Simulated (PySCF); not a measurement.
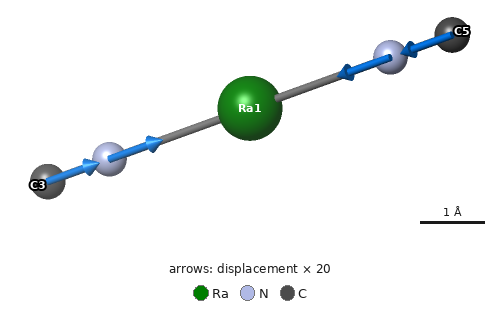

A relaxation of RaC2N2. The starting structure is drawn; blue arrows show the displacements, magnified 20 times. The two geometries are superimposed by the best rigid fit.

A ball-and-stick model, seen at a tilt.

These are results of RKS PBE0, Ra CRENBL with ECP78, N def2-SVP, C def2-SVP; non-relativistic Hamiltonian with scalar-relativistic core potentials; density fitting in PySCF 2.14.0, not measurements.

Input file:
```
mol = gto.M(atom='''
Ra     0.00000     0.00000     0.00000
N      0.00000     0.00000     2.68770
C      0.00000     0.00000     3.86770
N      0.00000     0.00000    -2.68770
C      0.00000     0.00000    -3.86770''',
    basis={'Ra': 'CRENBL', 'N': 'def2-SVP', 'C': 'def2-SVP'},
    ecp={'Ra': 'CRENBL'},
    charge=0, spin=0)
mf = dft.RKS(mol, xc='PBE0')
mf.grids.atom_grid = (50, 194)  # f atoms: at least (60, 302), unpruned
mf = mf.density_fit()  # Ra AutoAux, N def2-universal-JKFIT, C def2-universal-JKFIT
mf.conv_tol = 1e-08; mf.max_cycle = 55
mf.kernel(dm0)
# quasi-Newton relaxation in Cartesian coordinates to a largest gradient under 0.00045 Eh/bohr, steps kept in the point group
```

Launched with:
```bash
OMP_NUM_THREADS=2 python run.py
```

> What happened in the run?

The largest moves after the best rigid fit, 0.052 Å, are those of N2 and N4. Largest moves by element: N 0.052 Å, C 0.050 Å. Ra stays in place. Some distances before and after: Ra1–N2 2.688 → 2.636 Å. Over 4 geometry steps the energy falls by 0.51 kcal/mol. The largest force component goes from 0.54 to 0.00042 eV/Å.

Run time: the PySCF run behind this (5 atoms in its input) took 9.2 s of wall time on 2 threads of Arm Neoverse V2. The host was shared with other jobs.
